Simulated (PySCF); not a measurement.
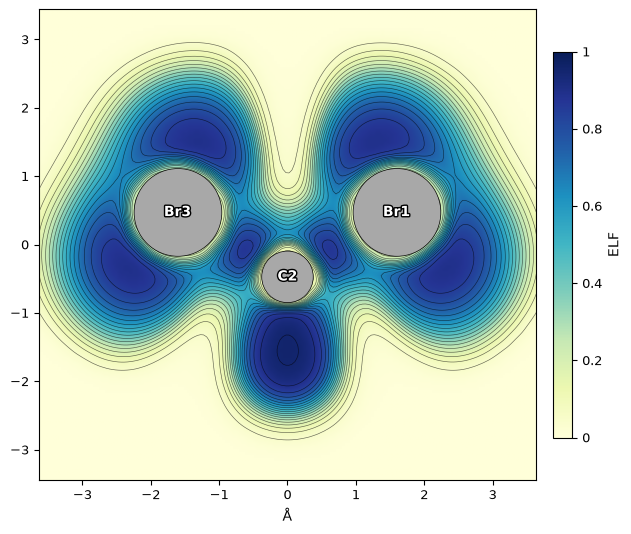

Figure 1: CHBr₂ (SMILES Br[CH]Br) (doublet). Electron localisation function on the plane of atoms Br1, C2 and Br3. Grey discs cover the atomic cores.

Geometry: GFN2-xTB.

Level of theory: PySCF, UKS B3LYP, def2-TZVP-core on Br, pcH-1 on C H, non-relativistic, mean-field spin-orbit, GIAO.

Input

```
{"job": {"kind": "epr", "basis": "pcH-1"}, "charge": 0, "multiplicity": 2}
Br    -1.583756    -0.747520    -0.042339
C     -0.001845     0.200855     0.180850
Br     1.618471    -0.682335    -0.037559
H     -0.022636     1.233773    -0.123805
```

Launched as:

```sh
OMP_NUM_THREADS=1 python probes_run.py task.json out
```

> What does the map show?

- The plane passes through Br and C nuclei.
- C–Br (1.86 Å): the ELF peaks at about 0.85 between the atoms, as expected for localised, covalent bonding.
- The ELF also peaks beside Br3 and Br1, away from the bonds: non-bonding electrons, paired or unpaired.

Run time: the PySCF run behind this (4 atoms in its input) took 1.8 min of wall time on one thread of Arm Neoverse V1, with a peak memory of 1 GiB. The host was shared with other jobs, which can slow a run.
